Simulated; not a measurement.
# AlH2: further runs on a relaxed guess

The task, for AlH2: compute bands, density of states and charges.

Method: DFT PBE, scalar-relativistic, plane waves, PAW.

### Step 1. The structure to begin with

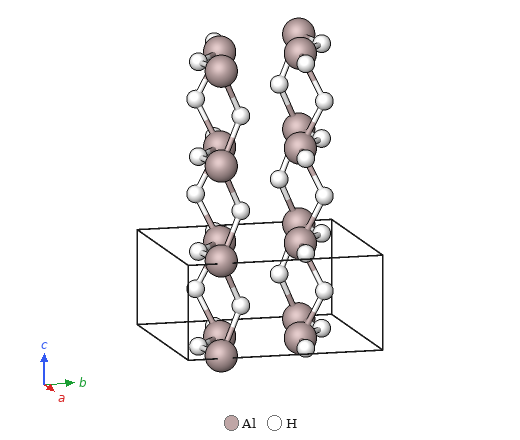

Start, viewed slightly off an axis; aluminium light grey, hydrogen white. 1×1×3 cells are drawn. Atoms on the faces are drawn again on the opposite ones.

Coordinates:

```cif
data_structure
_symmetry_space_group_name_H-M 'Pbam'
_symmetry_Int_Tables_number 55
_cell_length_a 6.2176
_cell_length_b 6.4876
_cell_length_c 3.1098
_cell_angle_alpha 90.000
_cell_angle_beta 90.000
_cell_angle_gamma 90.000
_cell_volume 125.44
loop_
_atom_site_label
_atom_site_type_symbol
_atom_site_symmetry_multiplicity
_atom_site_Wyckoff_symbol
_atom_site_fract_x
_atom_site_fract_y
_atom_site_fract_z
_atom_site_occupancy
Al1 Al 4 g 0.92718 0.18849 0.00000 1
H1 H 4 g 0.84977 0.64335 0.00000 1
H2 H 4 h 0.88397 0.30054 0.50000 1
```

The cell was relaxed beforehand at this level, from a generated guess; it needn't be the stable form of this composition. At a tolerance of 0.05 Å it has space group Pbam (No. 55); it has 10.45 Å³/atom, an uncorrected energy of +0.12 eV/atom over the elements.

### Step 2. Bands, states and charges

input.yaml reads:

```yaml
crystal:
  lattice:
    - [6.2175728176, 0.0, 0.0]
    - [0.0, 6.4875860969, 0.0]
    - [0.0, 0.0, 3.1097651544]
  atoms:
    - { symbol: Al, position: [0.9271825877, 0.1884900738, 0.0] }
    - { symbol: Al, position: [0.4271825877, 0.3115099262, 0.0] }
    - { symbol: Al, position: [0.0728174123, 0.8115099262, 0.0] }
    - { symbol: Al, position: [0.5728174123, 0.6884900738, 0.0] }
    - { symbol: H, position: [0.8497721615, 0.6433515515, 0.0] }
    - { symbol: H, position: [0.3497721615, 0.8566484485, 0.0] }
    - { symbol: H, position: [0.1502278385, 0.3566484485, 0.0] }
    - { symbol: H, position: [0.6502278385, 0.1433515515, 0.0] }
    - { symbol: H, position: [0.8839657863, 0.3005387627, 0.5] }
    - { symbol: H, position: [0.3839657863, 0.1994612373, 0.5] }
    - { symbol: H, position: [0.1160342137, 0.6994612373, 0.5] }
    - { symbol: H, position: [0.6160342137, 0.8005387627, 0.5] }
basis:
  ecutwfc: 420
kpoints:
  mp_grid: { grid: [6, 6, 12] }
  band_path:
    path:
      - [[0.0, 0.0, 0.0], [0.5, 0.0, 0.0], [0.5, 0.5, 0.0], [0.0, 0.5, 0.0], [0.0, 0.0, 0.0], [0.0, 0.0, 0.5], [0.5, 0.0, 0.5], [0.5, 0.5, 0.5], [0.0, 0.5, 0.5], [0.0, 0.0, 0.5]]
      - [[0.5, 0.0, 0.0], [0.5, 0.0, 0.5]]
      - [[0.0, 0.5, 0.0], [0.0, 0.5, 0.5]]
      - [[0.5, 0.5, 0.0], [0.5, 0.5, 0.5]]
    npoints: 10
hamiltonian:
  xc: pbe
scf:
  occupations: { method: gaussian, width: 0.1 }
  n_extra_bands: 30
output:
  forces: true
  stress: true
  eigenvalues: true
  populations: true
  dos: { projected: true, de: 0.02, nscf_kmesh: { grid: [8, 8, 15] } }
  bader: false
  write_density: true
  write_potential: true
  elf: true
  volumetric_format: npy
```

Command:

```sh
$ dft run input.yaml --threads 1 --pin off --max-ram 2560MiB --backend cpu --events-out ev --progress --plain --runs-dir out
```

Log:

```text
Warning: RAYON_NUM_THREADS=1 ignored (pool sized by the plan → 1); use --threads N
scf.n_extra_bands = 30 over 10 filled bands (N_el = 20.0): the run solves 40 bands
Engine: dft, x86_64-unknown-linux-gnu
Pseudopotentials: kind: paw
Pseudopotential: Al, paw, valence charge 3, recommended cutoff 420 eV (normal), Al.paw
Pseudopotential: H, paw, valence charge 1, recommended cutoff 420 eV (normal), H.paw
Functional definition: PBE
  parameter kappa = 0.804
  parameter beta = 0.06672455060314922
  exchange = pbe_x(kappa = kappa, mu = beta*pi^2/3)
  correlation = pbe_c(beta = beta)
Crystal: 12 atoms, lattice volume = 125.439 Å³
Basis set: ecut = 420 eV, 2439 PW (Γ), exchange–correlation on 90×90×48 points (8 copies of the dense FFT grid, shifted against one another)
Bands: 40, of which v1, the nominal top of the filled ones, is band 10 counted from 1 (9 counted from 0)
Symmetry: 8 space group operations
Space group: Pbam (ITA 55), of the structure as read, at distance tolerance 5.0e-5 Å
k-points: 112 of 432
Non-local potential: Al, projectors of the file, l = 0: 2, l = 1: 2, l = 2: 1
Non-local potential: H, projectors of the file, l = 0: 2, l = 1: 1
PAW form: soft (Blöchl's): semilocal exchange-correlation on the pseudo side does not see the compensation charge
PAW one-centre angular grid: Al, 110 points (default); XC on 64 Gauss nodes
PAW one-centre angular grid: H, 110 points (default); XC on 64 Gauss nodes
Initial density: superposition of atomic densities (neutral atoms: chi_scale 0, normalization atom), corrected by the library's trained network
Initial wavefunctions: pseudopotential atomic-orbital guess
Functional: x = pbe(κ = 0.804, μ = 0.2195149727645171), c = pbe(β = 0.06672455060314922)
SCF iter   1: F=—  HF=-2275.528373 eV  |F-HF|=—  |Δ(HF+E_count)|=         —  Δρ=3.73e-3  dr2=1.38e-2  ethr=1.77e-3  ⟨swp⟩=5.1  Hψ=21901  notcnv=0  defer=1643
preconditioner: auto → none  [insulator: Δε(μ)=0.167 eV  Ē_g=14.470 eV  σ=0.100 eV  W_gap=0.51  n_scr=10 (ndim 8)  ℏωp=14.8 eV  f_vac=0.000  D(μ)=0.06/eV (n_scr^D=0)  ε∞_Penn≈2.0]
SCF iter   2: F=—  HF=-2275.529303 eV  |F-HF|=—  |Δ(HF+E_count)|=   9.30e-4  Δρ=1.89e-3  dr2=3.32e-3  ethr=6.90e-5  ⟨swp⟩=1.0  Hψ=5376  notcnv=0  defer=1854
SCF iter   3: F=—  HF=-2275.529809 eV  |F-HF|=—  |Δ(HF+E_count)|=   5.06e-4  Δρ=1.38e-4  dr2=2.55e-5  ethr=1.66e-5  ⟨swp⟩=2.0  Hψ=2925  notcnv=0  defer=1854
SCF iter   4: F=—  HF=-2275.529752 eV  |F-HF|=—  |Δ(HF+E_count)|=   5.72e-5  Δρ=3.21e-5  dr2=8.20e-7  ethr=1.28e-7  ⟨swp⟩=2.9  Hψ=2963  notcnv=0  defer=1854
iter 5 did not close the SCF: its close was put off for the readings that it lacked (scf_convergence_deferred on its scf_iter line)
SCF iter   5: F=-2275.529753 eV  HF=-2275.529753 eV  |F-HF|=2.37e-9  |Δ(HF+E_count)|=   8.49e-7  Δρ=5.00e-6  dr2=4.37e-8  ethr=4.10e-9  ⟨swp⟩=2.0  Hψ=2855  notcnv=0  defer=1854
SCF iter   6: F=-2275.529753 eV  HF=-2275.529753 eV  |F-HF|=2.01e-9  |Δ(HF+E_count)|=   5.17e-9  Δρ=1.24e-6  dr2=1.23e-9  ethr=2.19e-10  ⟨swp⟩=13.3  Hψ=33047  notcnv=0
SCF 1 converged in 6 iterations: F = -2275.529753 eV  dr2 = 1.23e-9
NSCF: frozen V_eff on 124 k-points
NSCF: frozen V_eff on 200 k-points
SCF converged after 6 iterations
Free energy (F): -2275.529753 eV
Harris-Foulkes:  -2275.529753 eV  (|F-HF|=2.01e-9)
Internal energy: -2275.529428 eV  (E = F + TS)
E sigma→0 (E₀):  -2275.529591 eV
Entropy (-TS):   -0.000324 eV (-0.027 meV/atom)
Fermi energy:    3.557072 eV
--- Per-component energies (eV) ---
  E_band       = -29.793284
  E_kinetic    = 201.688963
  E_local      = -129.832524  (includes V_loc(G=0)·N_el)
  E_nonlocal   = 52.447442
  E_hartree    = 36.457717
  E_xc         = -229.693666
  E_vxc        = -207.138533  (∫ρ·V_xc dr)
  E_paw        = -1873.565473  (= ΣΔE_a)
  E_vpaw       = -19.863892  (= ΣTr[D̂ρ^β])
  E_aug_tail   = -0.010110  (compensation charges beyond the density's cutoff)
  E_ewald      = -333.021778
  E_smearing   = -0.000324  (= −TS)
  E_closure    = 0.000000  (closes the sum)
  Σ components = -2275.529753   (vs F -2275.529753, Δ=0.00e0)
--- Forces (eV/Å), atoms counted from 1 ---
  atom   1  Al    -0.00162861    -0.00254875     0.00000000
  atom   2  Al    -0.00162861     0.00254875     0.00000000
  atom   3  Al     0.00162861     0.00254875     0.00000000
  atom   4  Al     0.00162861    -0.00254875     0.00000000
  atom   5  H     -0.00646427     0.00055449     0.00000000
  atom   6  H     -0.00646427    -0.00055449     0.00000000
  atom   7  H      0.00646427    -0.00055449     0.00000000
  atom   8  H      0.00646427     0.00055449     0.00000000
  atom   9  H     -0.00598992    -0.00122018     0.00000000
  atom  10  H     -0.00598992     0.00122018     0.00000000
  atom  11  H      0.00598992     0.00122018     0.00000000
  atom  12  H      0.00598992    -0.00122018     0.00000000
  max |Σ_I F_I| component: 1.73e-18 eV/Å
--- Stress (GPa, compression-positive) ---
       -0.021184       0.000000       0.000000
        0.000000      -0.015537       0.000000
        0.000000       0.000000       0.000741
  P = ⅓ Tr σ = -0.0120 GPa (-0.120 kbar)
--- Band table (eV; the first three rows and the last of 112) ---
  k-point 0: bands = ["-6.8748", "-5.1228", "-3.7377", "-3.4206", "-2.2839", "-1.8588", "-0.4470", "1.4335", "1.5591", "2.5232", "5.5056", "7.2281", "8.9560", "8.9890", "9.6805", "10.0160", "10.0813", "10.2793", "10.8173", "11.0882", "11.2227", "12.1091", "12.2612", "12.4082", "12.6285", "13.6165", "14.3085", "14.5566", "14.5937", "14.8867", "15.0817", "15.1542", "15.6216", "16.0669", "16.3132", "16.6405", "17.6079", "18.7351", "19.0890", "21.4323"]
  k-point 1: bands = ["-6.7767", "-5.0283", "-3.6457", "-3.3356", "-2.2189", "-1.7972", "-0.3663", "1.3956", "1.6428", "2.2313", "5.4034", "7.2794", "8.6070", "8.6691", "9.1709", "9.4243", "10.0459", "10.0935", "10.5484", "11.1634", "11.3046", "11.6252", "11.8805", "12.5571", "12.7046", "13.4368", "14.1417", "14.1594", "14.7483", "14.8104", "14.9369", "15.3542", "16.4262", "16.7196", "17.0745", "17.6451", "17.7265", "19.2217", "19.9476", "20.0718"]
  k-point 2: bands = ["-6.4843", "-4.7468", "-3.3741", "-3.0853", "-2.0326", "-1.6235", "-0.1317", "1.2199", "1.4019", "1.9184", "5.1570", "7.0766", "7.2866", "8.0692", "8.2311", "9.4430", "9.6192", "9.7509", "10.2943", "10.3808", "10.6080", "10.9795", "12.0004", "12.0578", "12.5469", "12.9331", "13.3670", "14.6201", "15.0065", "15.0789", "16.0157", "16.2393", "16.8147", "17.7203", "18.4125", "18.7627", "18.8574", "19.1107", "19.2491", "19.9156"]
  k-point 111: bands = ["-2.5459", "-2.5459", "-2.3727", "-2.3727", "-1.9368", "-1.9368", "-1.9281", "-1.9281", "2.7488", "2.7488", "5.5806", "5.5806", "5.8798", "5.8798", "6.5965", "6.5965", "7.5648", "7.5648", "8.1239", "8.1239", "9.7983", "9.7983", "9.9351", "9.9351", "12.8471", "12.8471", "13.0707", "13.0707", "15.4599", "15.4599", "16.8218", "16.8218", "18.3055", "18.3055", "19.1003", "19.1003", "19.8282", "19.8282", "20.4926", "20.4926"]
--- Löwdin populations: 12 sites ---
  site symbol       q [e]
     0     Al      2.5602
     1     Al      2.5602
     2     Al      2.5602
     3     Al      2.5602
     4      H      1.2033
     5      H      1.2033
     6      H      1.2033
     7      H      1.2033
     8      H      1.1883
     9      H      1.1883
    10      H      1.1883
    11      H      1.1883
  spilling = 0.009640 (of n_electrons = 20.000000)
```

Run time: 76 s. Hardware: 1 thread of Intel Xeon at 2.70GHz, shared host; peak memory 0.85 GiB.

Per atom:

```tsv
atom	Löwdin electrons
Al1	2.56
Al2	2.56
Al3	2.56
Al4	2.56
H5	1.20
H6	1.20
H7	1.20
H8	1.20
H9	1.19
H10	1.19
H11	1.19
H12	1.19
```

The Löwdin counts miss 0.19 of the 20 electrons, which the atomic orbitals do not span, so they are no charges.

bands.tsv at the labelled points (eV, zero at the Fermi level; the bands nearest the Fermi level):

```tsv
point	band 7	band 8	band 9	band 10	band 11	band 12	band 13	band 14
Γ	-4.00	-2.12	-2.00	-1.03	1.95	3.67	5.40	5.43
X	-3.06	-3.06	-2.11	-2.11	3.36	3.36	4.61	4.61
S	-3.01	-3.01	-2.20	-2.20	1.36	1.36	4.70	4.70
Y	-2.61	-2.61	-1.29	-1.29	2.82	2.82	3.31	3.31
Γ	-4.00	-2.12	-2.00	-1.03	1.95	3.67	5.40	5.43
Z	-4.83	-4.67	-2.72	0.13	0.23	0.52	0.65	1.96
U	-4.99	-4.99	-1.42	-1.42	1.45	1.45	1.53	1.53
R	-5.49	-5.49	-0.81	-0.81	2.02	2.02	2.32	2.32
T	-4.69	-4.69	-1.76	-1.76	1.13	1.13	1.62	1.62
Z	-4.83	-4.67	-2.72	0.13	0.23	0.52	0.65	1.96
X	-3.06	-3.06	-2.11	-2.11	3.36	3.36	4.61	4.61
U	-4.99	-4.99	-1.42	-1.42	1.45	1.45	1.53	1.53
Y	-2.61	-2.61	-1.29	-1.29	2.82	2.82	3.31	3.31
T	-4.69	-4.69	-1.76	-1.76	1.13	1.13	1.62	1.62
S	-3.01	-3.01	-2.20	-2.20	1.36	1.36	4.70	4.70
R	-5.49	-5.49	-0.81	-0.81	2.02	2.02	2.32	2.32
```

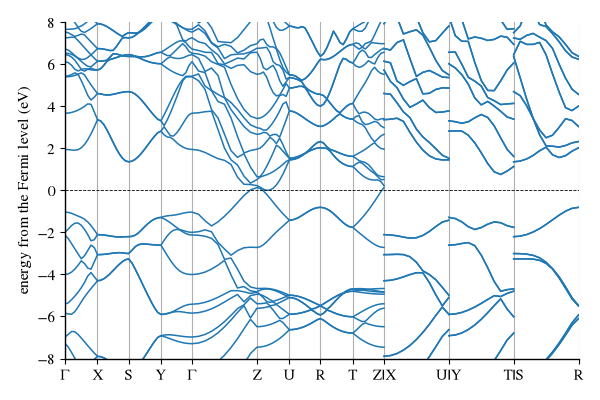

Bands along the path.

States per cell in windows of 1 eV, from dos.tsv and pdos.tsv (zero at the Fermi level):

```csv
from,to,total,Al 3s,Al 3p,H 1s
-8,-7,2.12,0.59,0.54,0.98
-7,-6,1.86,0.42,0.53,0.89
-6,-5,2.46,0.22,0.93,1.29
-5,-4,3.24,0.18,1.16,1.88
-4,-3,2.16,0.12,0.85,1.17
-3,-2,2.26,0.25,0.99,1.00
-2,-1,2.49,0.40,1.15,0.90
-1,0,0.27,0.08,0.14,0.04
0,1,0.63,0.23,0.33,0.04
1,2,2.25,0.61,1.16,0.28
2,3,3.09,0.70,1.51,0.45
3,4,3.55,0.62,1.65,0.44
4,5,3.42,0.50,1.58,0.42
5,6,3.58,0.43,1.71,0.40
```

Below -8 eV lie 3 or so more states.

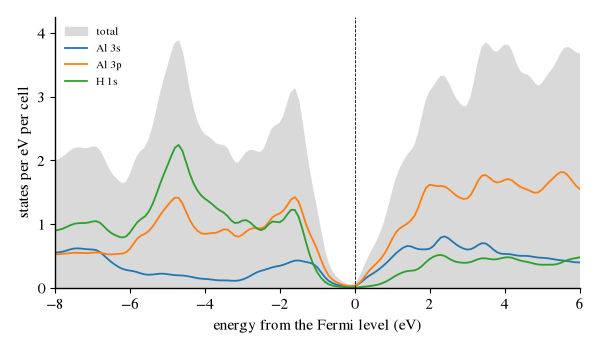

Total and projected density of states, smoothed over about 0.40 eV.

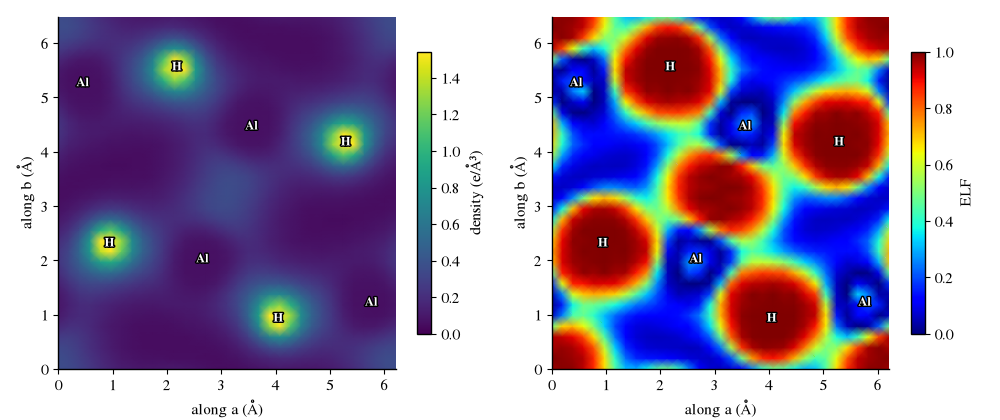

Density (left) and ELF (right) in a lattice plane of the grid's cell (edges 6.22 and 6.49 Å, at 0.000 of the third edge), which holds Al and H. Only atoms in the plane are labelled; the density scale stops at 1.54 e/Å³. Both are smooth fields of the valence electrons: close to the nuclei they are not physical.

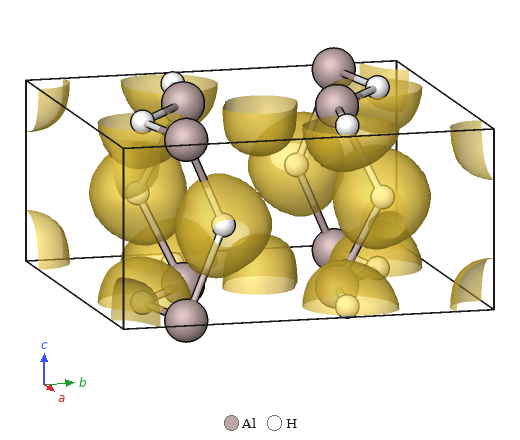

Surface of ELF = 0.85, drawn in one cell.

Maxima of ELF outside the ion cores: 1.00 at H; 1.00 on the Al–Al line, 1.1 Å from Al.

(Continued in part 2 of 2.)
